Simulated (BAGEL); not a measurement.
# A workflow on singlet SiH2SF+

Aim: the energy (singlet SiH2SF+, HF/def2-SVP), then a single-point energy (doublet SiH2SF, NEVPT2(3,3)/def2-SVP) of FH2SSi. 

The calculation is run with BAGEL 1.2.2.

3 further runs of the same task are left out: 3 set aside as unsound or not needed.

## 1. Starting point

SiH2SF+: 5 atoms, total charge +1, spin state singlet. As SMILES of the parent species, `F[SiH]S`. One bond was lengthened or shortened from a relaxed shape. That shape belongs to the parent species and isn't relaxed for this state.

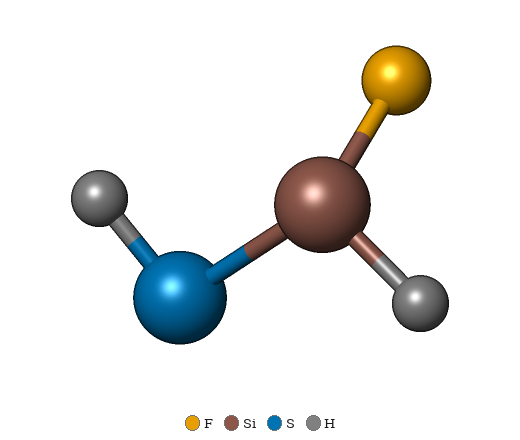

Viewed from a chosen angle; fluorine amber, silicon brown, sulfur blue, hydrogen grey.

## 2. A single-point energy at HF/def2-SVP (density fitting with AutoAux) (run 1)

input.json reads:

```json
{ "bagel": [

{
  "title": "molecule",
  "basis": "svp",
  "df_basis": "def2-svp-autoaux.json",
  "angstrom": true,
  "geometry": [
    { "atom": "F", "xyz": [   -1.303589,   -0.563119,    1.277947 ] },
    { "atom": "Si", "xyz": [   -0.629400,   -0.168000,   -0.303300 ] },
    { "atom": "S", "xyz": [    1.400700,    0.438500,   -0.191800 ] },
    { "atom": "H", "xyz": [   -0.621800,   -1.416500,   -1.115500 ] },
    { "atom": "H", "xyz": [    1.142700,    1.599500,    0.435000 ] }
  ]
},
{
  "title": "hf",
  "charge": 1
},
{
  "title": "print",
  "file": "orbitals.molden",
  "orbitals": true
}

]}
```

The basis set def2-SVP is read from a file made from the Basis Set Exchange's data (not shown).

The run is started by

```
$ BAGEL_NUM_THREADS=1 BAGEL input.json > input.out
```

Standard output:

```text
* using 1 threads per process

  ===============================================================
  ===============================================================

  *** Geometry ***

  { "atom" : "F", "xyz" : [     -2.463426,     -1.064141,      2.414970 ] },
  { "atom" : "Si", "xyz" : [     -1.189394,     -0.317474,     -0.573154 ] },
  { "atom" : "S", "xyz" : [      2.646939,      0.828645,     -0.362449 ] },
  { "atom" : "H", "xyz" : [     -1.175032,     -2.676797,     -2.107989 ] },
  { "atom" : "H", "xyz" : [      2.159390,      3.022617,      0.822031 ] },

  Number of auxiliary basis functions:      459

  Since a DF basis is specified, we compute 2- and 3-index integrals:
    o Being stored without compression. Storage requirement is 0.013 GB

  Number of basis functions:       60
  Number of electrons      :       41

    * METHOD: MOLECULE                             0.14

  *** RHF ***

  === Nuclear Repulsion ===
   137.6095792806

      * DIIS with orbital gradients will be used.

  === RHF iteration (svp) ===
      0       -786.26727859          0.02407167           0.04
      1       -786.36767110          0.01901301           0.04
      2       -786.46437524          0.00195284           0.04
      3       -786.46635750          0.00070435           0.04
      4       -786.46670239          0.00026102           0.03
      5       -786.46678153          0.00009693           0.03
      6       -786.46679763          0.00004478           0.03
      7       -786.46680132          0.00001749           0.03
      8       -786.46680199          0.00000843           0.03
      9       -786.46680214          0.00000375           0.04
     10       -786.46680216          0.00000158           0.04
     11       -786.46680216          0.00000064           0.03
     12       -786.46680217          0.00000025           0.04
     13       -786.46680217          0.00000012           0.03
     14       -786.46680217          0.00000006           0.04
     15       -786.46680217          0.00000003           0.04
     16       -786.46680217          0.00000002           0.03
     17       -786.46680217          0.00000001           0.04
    * SCF iteration converged.

    * Permanent dipole moment:
           (    0.514088,    -0.797845,     1.383140) a.u.

    * METHOD: HF                                   0.73

    * METHOD: PRINT                                0.01

  ===============================================================
```

Wall time 1 s (1 thread of Arm Neoverse V1, shared host); peak memory 0.14 GiB.

## 3. Doublet neutral SiH2SF: the energy at NEVPT2(3,3)/def2-SVP (density fitting with AutoAux, 2 states averaged) (run 2)

job.json reads:

```json
{ "bagel" : [

{
  "title" : "molecule",
  "basis" : "svp",
  "df_basis" : "def2-svp-autoaux.json",
  "angstrom" : true,
  "geometry" : [
    { "atom" : "F", "xyz" : [      -1.303589,      -0.563119,       1.277947 ] },
    { "atom" : "Si", "xyz" : [      -0.629400,      -0.168000,      -0.303300 ] },
    { "atom" : "S", "xyz" : [       1.400700,       0.438500,      -0.191800 ] },
    { "atom" : "H", "xyz" : [      -0.621800,      -1.416500,      -1.115500 ] },
    { "atom" : "H", "xyz" : [       1.142700,       1.599500,       0.435000 ] }
  ]
},

{
  "title" : "hf",
  "charge" : 1
},

{
  "title" : "casscf",
  "nstate" : 2,
  "nact" : 3,
  "nclosed" : 19,
  "nspin" : 1,
  "active" : [12, 21, 22],
  "thresh" : 1.0e-6,
  "maxiter" : 200,
  "fci_algorithm" : "kh",
  "natocc" : true
},

{
  "title" : "nevpt2",
  "nstate" : 2,
  "nact" : 3,
  "nclosed" : 19,
  "nspin" : 1,
  "active" : [12, 21, 22],
  "thresh" : 1.0e-6,
  "maxiter" : 200,
  "fci_algorithm" : "kh",
  "natocc" : true,
  "ncore" : 11
}

]}
```

The basis set def2-SVP is read from a file made from the Basis Set Exchange's data (not shown).

The run is started by

```
$ BAGEL_NUM_THREADS=1 BAGEL job.json > job.out
```

Standard output:

```text
* using 1 threads per process

  ===============================================================
  ===============================================================

  *** Geometry ***

  { "atom" : "F", "xyz" : [     -2.463426,     -1.064141,      2.414970 ] },
  { "atom" : "Si", "xyz" : [     -1.189394,     -0.317474,     -0.573154 ] },
  { "atom" : "S", "xyz" : [      2.646939,      0.828645,     -0.362449 ] },
  { "atom" : "H", "xyz" : [     -1.175032,     -2.676797,     -2.107989 ] },
  { "atom" : "H", "xyz" : [      2.159390,      3.022617,      0.822031 ] },

  Number of auxiliary basis functions:      459

  Since a DF basis is specified, we compute 2- and 3-index integrals:
    o Being stored without compression. Storage requirement is 0.013 GB

  Number of basis functions:       60
  Number of electrons      :       41

    * METHOD: MOLECULE                             0.14

  *** RHF ***

  === Nuclear Repulsion ===
   137.6095792806

      * DIIS with orbital gradients will be used.

  === RHF iteration (svp) ===
      0       -786.26727859          0.02407167           0.04
      1       -786.36767110          0.01901301           0.04
      2       -786.46437524          0.00195284           0.04
      3       -786.46635750          0.00070435           0.03
      4       -786.46670239          0.00026102           0.03
      5       -786.46678153          0.00009693           0.04
      6       -786.46679763          0.00004478           0.04
      7       -786.46680132          0.00001749           0.04
      8       -786.46680199          0.00000843           0.03
      9       -786.46680214          0.00000375           0.03
     10       -786.46680216          0.00000158           0.04
     11       -786.46680216          0.00000064           0.04
     12       -786.46680217          0.00000025           0.04
     13       -786.46680217          0.00000012           0.04
     14       -786.46680217          0.00000006           0.04
     15       -786.46680217          0.00000003           0.04
     16       -786.46680217          0.00000002           0.04
     17       -786.46680217          0.00000001           0.04
    * SCF iteration converged.

    * Permanent dipole moment:
           (    0.514088,    -0.797845,     1.383140) a.u.

    * METHOD: HF                                   0.74

  ---------------------------
      CASSCF calculation
  ---------------------------

    ==== Active orbitals : =====
         Orbital 12
         Orbital 21
         Orbital 22
    ============================

    * nstate   :      2
    * nclosed  :     19
    * nact     :      3
    * nvirt    :     38
  === CASSCF iteration (svp) ===

    * Using the second-order algorithm

      0  0      -786.76579943     1.45e-02      0.02
      0  1      -786.56230611     0.00e+00      0.02

      1  0      -786.79370896     5.49e-04      0.25
      1  1      -786.58054877     0.00e+00      0.25

      2  0      -786.79558238     4.74e-04      0.21
      2  1      -786.58141511     0.00e+00      0.21

      3  0      -786.79647853     3.67e-04      0.22
      3  1      -786.58326924     0.00e+00      0.22

      4  0      -786.79729274     3.26e-04      0.21
      4  1      -786.58640637     0.00e+00      0.21

      5  0      -786.79765048     2.05e-04      0.22
      5  1      -786.58844529     0.00e+00      0.22

      6  0      -786.79765972     8.45e-05      0.21
      6  1      -786.58875528     0.00e+00      0.21

      7  0      -786.79762826     3.21e-05      0.24
      7  1      -786.58880233     0.00e+00      0.24

      8  0      -786.79761545     1.23e-05      0.22
      8  1      -786.58881644     0.00e+00      0.22

      9  0      -786.79761029     4.64e-06      0.21
      9  1      -786.58882176     0.00e+00      0.21

     10  0      -786.79760826     1.74e-06      0.20
     10  1      -786.58882381     0.00e+00      0.20

     11  0      -786.79760747     6.55e-07      0.19
     11  1      -786.58882460     0.00e+00      0.19

    * Second-order optimization converged. *

     guess   0:   closed 1..                  open .1.
     guess   1:   closed 1..                  open ..1

  === FCI iteration ===

      0  0      -786.79315463     1.65e-02      0.00
      0  1      -786.58024928     2.06e-02      0.00

      1  0      -786.79760366     5.64e-04      0.00
      1  1      -786.58873556     1.73e-03      0.00

      2  0      -786.79760744     4.65e-05      0.00
      2  1      -786.58882267     2.90e-04      0.00

      3  0 *    -786.79760747     1.51e-15      0.00
      3  1 *    -786.58882460     2.06e-15      0.00

     * ci vector, state   0, <S^2> = 0.7500
       2a.     0.9887097990
       2.a    -0.1122941947
       a2.    -0.0884403450

     * ci vector, state   1, <S^2> = 0.7500
       2.a     0.9814275902
       2a.     0.1161639745
       .2a    -0.0918684661
       baa     0.0887846875
       aab    -0.0806741892

    * METHOD: CASSCF                               2.48

    * freezing 11 orbitals

  === DF-NEVPT2 calculation ===

    * 3-index integral transformation done
    * assembly done

      NEVPT2 state 0 correlation energy:   -0.4009541176      0.06

          (+0)     -0.2836474533
          (+0)'    -0.0129233538
          (+1)     -0.0303680924
          (+1)'    -0.0008989137
          (+2)     -0.0019884421
          (-1)     -0.0586626110
          (-1)'    -0.0041182349
          (-2)     -0.0083470163

      NEVPT2 state 0 total energy:       -787.1985615914

    * METHOD: NEVPT2                               0.13

  ===============================================================
```

Run time: 3.9 s. Hardware: 1 thread of Arm Neoverse V1, shared host; peak memory 0.14 GiB.

## 4. What came out

```
                                quantity          value
        run 1, HF/def2-SVP: total energy  -786.46680 Eh
         run 1, HF/def2-SVP: HOMO energy      -17.38 eV
         run 1, HF/def2-SVP: LUMO energy       -8.13 eV
       run 1, HF/def2-SVP: HOMO–LUMO gap        9.25 eV
doublet neutral SiH2SF: energy of root 0  -787.19856 Eh
```
